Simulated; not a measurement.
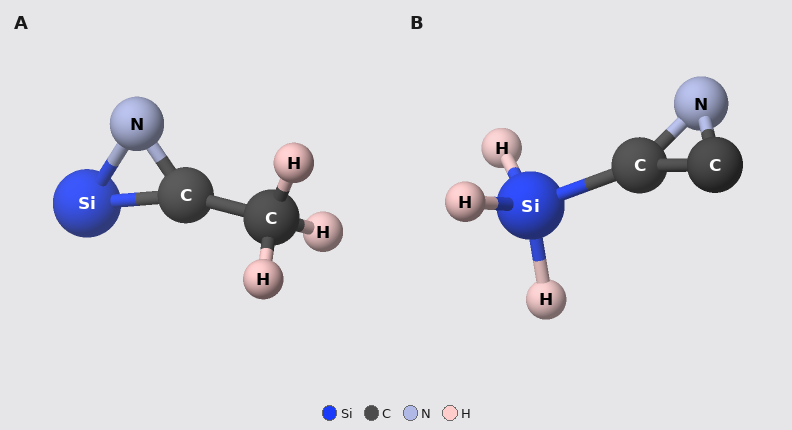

2 stationary structures of one formula. Geometries: PBE0-D4/def2-TZVP. Electronic energies: RHF-CCSD(T) (frozen core)/def2-TZVPP, without zero-point energy. No frequency run is at hand to confirm each as a minimum. Each is one conformer, not always the lowest.

### Rank them by energy, lowest first.

A is lowest (Cs); B lies 57.7 kcal/mol above it (Cs).

Give E(B) − E(A) in kcal/mol at these levels too: r2SCAN-D4/def2-TZVPP; B3LYP-D4/def2-TZVPP; ωB97M-V/def2-TZVPP; PBE0-D4/def2-TZVPP; PBE0-D4/def2-TZVP; RHF-CCSD(T) (frozen core)/def2-TZVPP; PBE-D4/def2-TZVPP.

| level | E(B) − E(A) (kcal/mol) |
| --- | --- |
| r2SCAN-D4/def2-TZVPP | +59.2 |
| B3LYP-D4/def2-TZVPP | +59.1 |
| ωB97M-V/def2-TZVPP | +58.7 |
| PBE0-D4/def2-TZVPP | +60.8 |
| PBE0-D4/def2-TZVP | +60.5 |
| RHF-CCSD(T) (frozen core)/def2-TZVPP | +57.7 |
| PBE-D4/def2-TZVPP | +62.9 |

Time and hardware: 14 timed runs behind this (inputs of 7 atoms) took 1.9 to 43 s of wall time each (median 4.3 s), on 2 threads of Arm Neoverse V1. The hosts were shared, so the times are rough. The program was a development build.
